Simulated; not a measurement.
# IrRu2: further runs on a relaxed guess, part 4 of 4

Aim: for this structure of IrRu2, see whether it has a gap, which orbitals make up the states near it and how charge is shared, tighten the relaxation, compute its phonons and see how the gap depends on the functional.

DFT PBE, scalar-relativistic, plane waves, PAW. The steps go on from the part before.

## Step 7: The same geometry with PBEsol

The input, input.yaml:

```yaml
crystal:
  lattice:
    - [2.7323771014, 0.0, 0.0]
    - [-1.3661885507, 2.3663079826, 0.0]
    - [0.0, 0.0, 12.9967496581]
  atoms:
    - { symbol: Ru, position: [0.3333333333, 0.6666666667, 0.9191016989] }
    - { symbol: Ru, position: [0.3333333333, 0.6666666667, 0.5808983011] }
    - { symbol: Ru, position: [0.6666666667, 0.3333333333, 0.0808983011] }
    - { symbol: Ru, position: [0.6666666667, 0.3333333333, 0.4191016989] }
    - { symbol: Ir, position: [0.3333333333, 0.6666666667, 0.25] }
    - { symbol: Ir, position: [0.6666666667, 0.3333333333, 0.75] }
basis:
  ecutwfc: 420
kpoints:
  mp_grid: { grid: [18, 18, 4] }
  band_path:
    path:
      - [[0.0, 0.0, 0.0], [0.5, 0.0, 0.0], [0.33333333, 0.33333333, 0.0], [0.0, 0.0, 0.0], [0.0, 0.0, 0.5], [0.5, 0.0, 0.5], [0.33333333, 0.33333333, 0.5], [0.0, 0.0, 0.5]]
      - [[0.5, 0.0, 0.5], [0.5, 0.0, 0.0]]
      - [[0.33333333, 0.33333333, 0.5], [0.33333333, 0.33333333, 0.0]]
    npoints: 14
hamiltonian:
  xc: pbesol
scf:
  occupations: { method: gaussian, width: 0.1 }
  n_extra_bands: 15
output:
  forces: true
  stress: true
  eigenvalues: true
  populations: true
  dos: { projected: true, de: 0.02, nscf_kmesh: { grid: [22, 22, 5] } }
  bader: true
```

Command:

```console
dft run input.yaml --threads 1 --pin off --max-ram 2560MiB --backend cpu --events-out ev --progress --plain --runs-dir out
```

What it wrote:

```text
Warning: RAYON_NUM_THREADS=1 ignored (pool sized by the plan → 1); use --threads N
scf.n_extra_bands = 15 over 49 filled bands (N_el = 98.0): the run solves 64 bands
Engine: dft, x86_64-unknown-linux-gnu
Pseudopotentials: kind: paw
Pseudopotential: Ru, paw, valence charge 16, recommended cutoff 420 eV (normal), Ru.paw
Pseudopotential: Ir, paw, valence charge 17, recommended cutoff 420 eV (normal), Ir.paw
Functional definition: PBEsol
  exchange = pbesol_x
  correlation = pbesol_c
Crystal: 6 atoms, lattice volume = 84.032 Å³
Basis set: ecut = 420 eV, 1657 PW (Γ), exchange–correlation on 40×40×180 points (8 copies of the dense FFT grid, shifted against one another)
Bands: 64, of which v1, the nominal top of the filled ones, is band 49 counted from 1 (48 counted from 0)
Symmetry: 24 space group operations
Space group: P63/mmc (ITA 194), of the structure as read, at distance tolerance 4.4e-5 Å
k-points: 111 of 1296
Non-local potential: Ru, projectors of the file, l = 0: 3, l = 1: 2, l = 2: 2, l = 3: 1
Non-local potential: Ir, projectors of the file, l = 0: 3, l = 1: 2, l = 2: 2, l = 3: 1
PAW form: soft (Blöchl's): semilocal exchange-correlation on the pseudo side does not see the compensation charge
PAW frozen core: Ru, regenerated for the run's functional, and the local potential with it (the file was generated under x = pbe(κ = 0.804, μ = 0.2195149727645171), c = pbe(β = 0.06672455060314922))
PAW frozen core: Ir, regenerated for the run's functional, and the local potential with it (the file was generated under x = pbe(κ = 0.804, μ = 0.2195149727645171), c = pbe(β = 0.06672455060314922))
PAW one-centre angular grid: Ru, 590 points (default); XC on 64 Gauss nodes
PAW one-centre angular grid: Ir, 590 points (default); XC on 64 Gauss nodes
Initial density: superposition of atomic densities (neutral atoms: chi_scale 0, normalization atom), corrected by the library's trained network
Initial wavefunctions: pseudopotential atomic-orbital guess
Functional: x = pbesol(κ = 0.804, μ = 0.12345679012345678), c = pbesol(β = 0.046)
SCF iter   1: F=—  HF=-46864.252500 eV  |F-HF|=—  |Δ(HF+E_count)|=         —  Δρ=1.13e-2  dr2=8.26e-2  ethr=1.77e-3  ⟨swp⟩=5.5  Hψ=23483  notcnv=0  defer=133
preconditioner: auto → Kerker (q_TF=auto, 2.799 Å⁻¹)  [metal: Δε(μ)=0.032 eV  Ē_g=8.149 eV  σ=0.100 eV  W_gap=0.18  n_scr=28 (ndim 8)  ℏωp=28.6 eV  f_vac=0.000  D(μ)=4.96/eV (n_scr^D=54)]
SCF iter   2: F=—  HF=-46864.243462 eV  |F-HF|=—  |Δ(HF+E_count)|=   9.04e-3  Δρ=5.93e-3  dr2=2.69e-2  ethr=8.42e-5  ⟨swp⟩=2.1  Hψ=13356  notcnv=0  defer=181
SCF iter   3: F=—  HF=-46864.239570 eV  |F-HF|=—  |Δ(HF+E_count)|=   3.89e-3  Δρ=8.67e-4  dr2=1.99e-3  ethr=2.75e-5  ⟨swp⟩=2.0  Hψ=8938  notcnv=0  defer=181
SCF iter   4: F=—  HF=-46864.239434 eV  |F-HF|=—  |Δ(HF+E_count)|=   1.35e-4  Δρ=1.60e-4  dr2=1.09e-4  ethr=2.03e-6  ⟨swp⟩=1.2  Hψ=6656  notcnv=0  defer=181
SCF iter   5: F=—  HF=-46864.239419 eV  |F-HF|=—  |Δ(HF+E_count)|=   1.51e-5  Δρ=6.12e-5  dr2=2.58e-6  ethr=1.11e-7  ⟨swp⟩=2.2  Hψ=10657  notcnv=0  defer=181
SCF iter   6: F=—  HF=-46864.239427 eV  |F-HF|=—  |Δ(HF+E_count)|=   8.18e-6  Δρ=8.20e-6  dr2=3.72e-8  ethr=1.02e-10  ⟨swp⟩=8.3  Hψ=33020  notcnv=0
SCF iter   7: F=-46864.239427 eV  HF=-46864.239427 eV  |F-HF|=7.16e-9  |Δ(HF+E_count)|=   1.89e-9  Δρ=2.54e-6  dr2=9.49e-9  ethr=3.79e-11  ⟨swp⟩=2.0  Hψ=20135  notcnv=0
SCF 1 converged in 7 iterations: F = -46864.239427 eV  dr2 = 9.49e-9
NSCF: frozen V_eff on 129 k-points
NSCF: frozen V_eff on 156 k-points
SCF converged after 7 iterations
Free energy (F): -46864.239427 eV
Harris-Foulkes:  -46864.239427 eV  (|F-HF|=7.16e-9)
Internal energy: -46864.213924 eV  (E = F + TS)
E sigma→0 (E₀):  -46864.226676 eV
Entropy (-TS):   -0.025503 eV (-4.251 meV/atom)
Fermi energy:    23.763317 eV
--- Per-component energies (eV) ---
  E_band       = -437.868293
  E_kinetic    = 3296.130205
  E_local      = -7279.936731  (includes V_loc(G=0)·N_el)
  E_nonlocal   = 1529.843391
  E_hartree    = 2462.664990
  E_xc         = -1289.239997
  E_vxc        = -1551.934163  (∫ρ·V_xc dr)
  E_paw        = -31774.266318  (= ΣΔE_a)
  E_vpaw       = -1357.297177  (= ΣTr[D̂ρ^β])
  E_aug_tail   = -0.000666  (compensation charges beyond the density's cutoff)
  E_ewald      = -13810.952552
  E_core_change = 1.543753  (= ΣΔE_core)
  E_smearing   = -0.025503  (= −TS)
  E_closure    = 0.000000  (closes the sum)
  Σ components = -46864.239427   (vs F -46864.239427, Δ=0.00e0)
--- Forces (eV/Å), atoms counted from 1 ---
  atom   1  Ru     0.00000000     0.00000000     0.01318220
  atom   2  Ru     0.00000000     0.00000000    -0.01318220
  atom   3  Ru     0.00000000    -0.00000000    -0.01318220
  atom   4  Ru     0.00000000    -0.00000000     0.01318220
  atom   5  Ir     0.00000000     0.00000000     0.00000000
  atom   6  Ir    -0.00000000    -0.00000000    -0.00000000
  max |Σ_I F_I| component: 6.48e-17 eV/Å
--- Stress (GPa, compression-positive) ---
      -10.672360       0.000000      -0.000000
        0.000000     -10.672360       0.000000
       -0.000000       0.000000     -11.063450
  P = ⅓ Tr σ = -10.8027 GPa (-108.027 kbar)
--- Band table (eV; the first three rows and the last of 111) ---
  k-point 0: bands = ["-69.0805", "-69.0805", "-49.4163", "-49.4160", "-49.3027", "-49.3023", "-25.9478", "-25.9469", "-25.6268", "-25.6268", "-25.6268", "-25.6268", "-19.7273", "-19.7055", "-19.1234", "-19.1015", "-19.0210", "-19.0210", "-19.0206", "-19.0206", "-18.9229", "-18.9229", "-18.9225", "-18.9225", "14.1668", "14.5936", "16.6211", "16.8317", "17.1709", "17.6809", "20.0075", "20.0886", "20.0886", "20.2389", "20.2389", "20.6485", "20.6485", "20.7440", "20.8157", "21.0447", "21.0447", "21.1089", "21.1089", "21.4270", "21.4819", "21.4819", "21.8109", "21.9174", "21.9174", "23.0239", "23.0239", "23.2006", "23.2006", "24.2719", "24.2719", "24.3032", "24.5538", "24.5538", "24.5940", "24.5940", "32.7697", "36.5507", "37.1893", "37.2323"]
  k-point 1: bands = ["-69.0805", "-69.0805", "-49.4163", "-49.4160", "-49.3026", "-49.3024", "-25.9476", "-25.9470", "-25.6268", "-25.6268", "-25.6268", "-25.6268", "-19.7242", "-19.7088", "-19.1201", "-19.1046", "-19.0210", "-19.0210", "-19.0206", "-19.0206", "-18.9228", "-18.9228", "-18.9225", "-18.9225", "14.2185", "14.5168", "16.6661", "16.8080", "17.2577", "17.6247", "20.0393", "20.1076", "20.1076", "20.2131", "20.2131", "20.5308", "20.6823", "20.6823", "20.8606", "20.9196", "20.9196", "21.1267", "21.2196", "21.2196", "21.4443", "21.4443", "22.0341", "22.0341", "22.4591", "22.6939", "22.6939", "23.5237", "23.5237", "24.0243", "24.1511", "24.1511", "24.5836", "24.5836", "24.5999", "24.5999", "33.1389", "35.4249", "37.2682", "37.3589"]
  k-point 2: bands = ["-69.0805", "-69.0805", "-49.4162", "-49.4162", "-49.3025", "-49.3025", "-25.9473", "-25.9473", "-25.6268", "-25.6268", "-25.6268", "-25.6268", "-19.7166", "-19.7166", "-19.1123", "-19.1123", "-19.0208", "-19.0208", "-19.0208", "-19.0208", "-18.9227", "-18.9227", "-18.9227", "-18.9227", "14.3556", "14.3556", "16.7459", "16.7459", "17.4579", "17.4579", "20.1571", "20.1571", "20.1571", "20.1571", "20.1961", "20.1961", "20.7787", "20.7787", "20.7787", "20.7787", "20.9674", "20.9674", "21.3460", "21.3460", "21.3460", "21.3460", "22.3223", "22.3223", "22.3223", "22.3223", "23.3235", "23.3235", "23.8774", "23.8774", "23.8774", "23.8774", "24.6048", "24.6048", "24.6048", "24.6048", "34.1113", "34.1113", "37.4896", "37.4896"]
  k-point 110: bands = ["-69.0355", "-69.0355", "-49.2530", "-49.2530", "-49.2529", "-49.2529", "-26.0268", "-26.0268", "-26.0209", "-26.0209", "-25.8547", "-25.8547", "-19.5798", "-19.5798", "-19.5725", "-19.5725", "-19.5443", "-19.5443", "-19.3397", "-19.3397", "-19.1832", "-19.1832", "-19.1760", "-19.1760", "17.9329", "17.9329", "18.4635", "18.4635", "18.6805", "18.6805", "18.7507", "18.7507", "19.0643", "19.0643", "19.5652", "19.5652", "20.3822", "20.3822", "20.4755", "20.4755", "20.7179", "20.7179", "21.9252", "21.9252", "22.3989", "22.3989", "24.1535", "24.1535", "24.2685", "24.2685", "24.5109", "24.5109", "24.6648", "24.6648", "29.1852", "29.1852", "30.4924", "30.4924", "30.9309", "30.9309", "31.4820", "31.4820", "33.7378", "33.7378"]
--- Löwdin populations: 6 sites ---
  site symbol       q [e]
     0     Ru     15.9444
     1     Ru     15.9444
     2     Ru     15.9444
     3     Ru     15.9444
     4     Ir     16.7141
     5     Ir     16.7141
  spilling = 0.008105 (of n_electrons = 98.000000)
--- Bader charges: 6 sites ---
  site symbol  charge [e]  shift [e]
     0     Ru      0.1018     0.0001
     1     Ru      0.1018     0.0001
     2     Ru      0.1018     0.0001
     3     Ru      0.1018     0.0001
     4     Ir     -0.2036     0.0002
     5     Ir     -0.2036     0.0002
  estimated error of the sums over rays = 2.9e-4 e
```

It took 3 min on 1 thread of AMD EPYC (Zen 3), shared host; peak memory 0.82 GiB.

Per atom:

```tsv
atom	Löwdin electrons	Bader charge (e)	Bader volume (Å³)
Ru1	15.94	+0.10	13.5
Ru2	15.94	+0.10	13.5
Ru3	15.94	+0.10	13.5
Ru4	15.94	+0.10	13.5
Ir5	16.71	-0.20	15.1
Ir6	16.71	-0.20	15.1
```

The Löwdin counts miss 0.79 of the 98 electrons, which the atomic orbitals do not span, so they are no charges.

bands.tsv at the labelled points (eV, zero at the Fermi level; the bands nearest the Fermi level):

```tsv
point	band 44	band 45	band 46	band 47	band 48	band 49	band 50	band 51
Γ	-2.34	-2.28	-2.28	-1.95	-1.85	-1.85	-0.74	-0.74
M	-0.49	0.00	0.89	0.96	1.07	1.14	1.30	1.33
K	-1.55	-1.45	-1.04	-0.57	0.50	0.50	0.74	0.74
Γ	-2.34	-2.28	-2.28	-1.95	-1.85	-1.85	-0.74	-0.74
A	-2.42	-2.42	-2.42	-1.44	-1.44	-1.44	-1.44	-0.44
L	-0.74	-0.11	-0.11	0.82	0.82	1.16	1.16	1.33
H	-1.84	-1.36	-1.36	0.39	0.39	0.51	0.51	0.75
A	-2.42	-2.42	-2.42	-1.44	-1.44	-1.44	-1.44	-0.44
L	-0.74	-0.11	-0.11	0.82	0.82	1.16	1.16	1.33
M	-0.49	0.00	0.89	0.96	1.07	1.14	1.30	1.33
H	-1.84	-1.36	-1.36	0.39	0.39	0.51	0.51	0.75
K	-1.55	-1.45	-1.04	-0.57	0.50	0.50	0.74	0.74
```

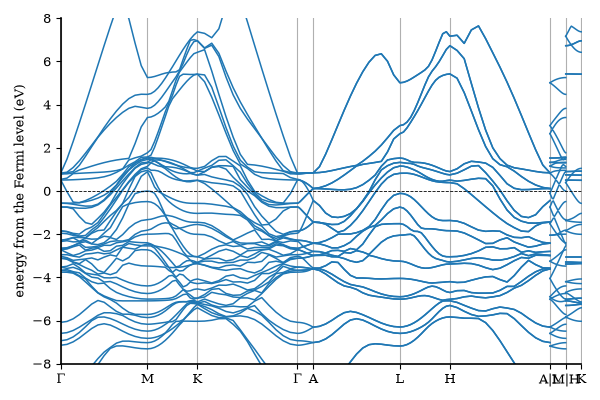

Bands along the path. Deeper bands lie below the window drawn.

Counts of states by energy window (eV from the Fermi level), total and by projection:

| from | to | total | Ru 5s | Ru 4d | Ir 5d |
| --- | --- | --- | --- | --- | --- |
| -8 | -7 | 1.15 | 0.19 | 0.20 | 0.31 |
| -7 | -6 | 4.51 | 0.63 | 1.57 | 1.85 |
| -6 | -5 | 7.21 | 0.71 | 3.53 | 2.71 |
| -5 | -4 | 8.02 | 0.36 | 4.96 | 2.43 |
| -4 | -3 | 7.54 | 0.27 | 4.44 | 2.58 |
| -3 | -2 | 9.20 | 0.28 | 6.06 | 2.51 |
| -2 | -1 | 6.96 | 0.27 | 4.56 | 1.79 |
| -1 | 0 | 4.83 | 0.12 | 3.16 | 1.32 |
| 0 | 1 | 7.22 | 0.15 | 4.84 | 2.06 |
| 1 | 2 | 6.73 | 0.26 | 4.77 | 1.47 |
| 2 | 3 | 1.65 | 0.37 | 0.60 | 0.24 |
| 3 | 4 | 1.56 | 0.41 | 0.35 | 0.18 |
| 4 | 5 | 1.34 | 0.35 | 0.19 | 0.11 |
| 5 | 6 | 1.44 | 0.34 | 0.14 | 0.07 |

A further 49 or so states lie below the table's range.

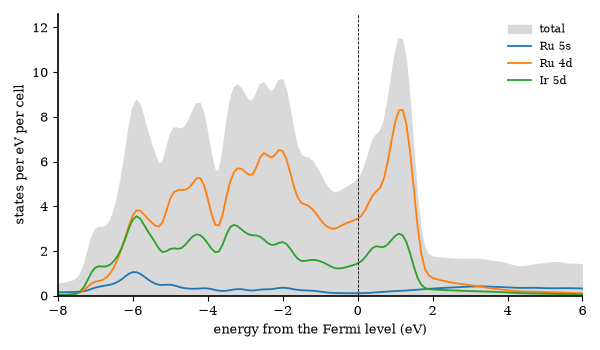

Total and projected density of states, smoothed over about 0.40 eV.

## Step 8: Comparison of the levels of theory

```tsv
level	gap (eV)	pressure (GPa)	CPU time	against the first
PBE	0.00	0.0	2.6 min	× 1
PBEsol	0.00	-10.8	3 min	× 1.1
```

All at the geometry relaxed with the first.

## Step 9: Results

What follows sums up all 4 parts.

| quantity | value |
| --- | --- |
| gap | none (metal) |
| states at the Fermi level | 5.00 per eV per cell |
| Bader charges | Ru +0.10, Ir -0.21 e |
| optical modes at Γ | 73 to 247 cm⁻¹ |
| gap (PBEsol) | none (metal) |
| states at the Fermi level (PBEsol) | 5.01 per eV per cell |
| Bader charges (PBEsol) | Ru +0.10, Ir -0.20 e |

What this shows: Bands cross the Fermi level: a metal at this level of theory. Of the projected weight within 0.25 eV of the Fermi level, the largest part is Ru 4d (68 %) and Ir 5d (29 %). Charge transfer between the atoms is small (Bader charges up to 0.2 e). All optical modes at Γ are real, so no distortion that keeps the cell lowers the energy to second order; that says nothing of other wave vectors. All levels find a metal. At this fixed cell PBEsol gives -10.8 GPa, so it would relax to a smaller volume. These runs have no spin-orbit coupling; with Ir it would split and shift bands. For a metal these values are sensitive to the k mesh.
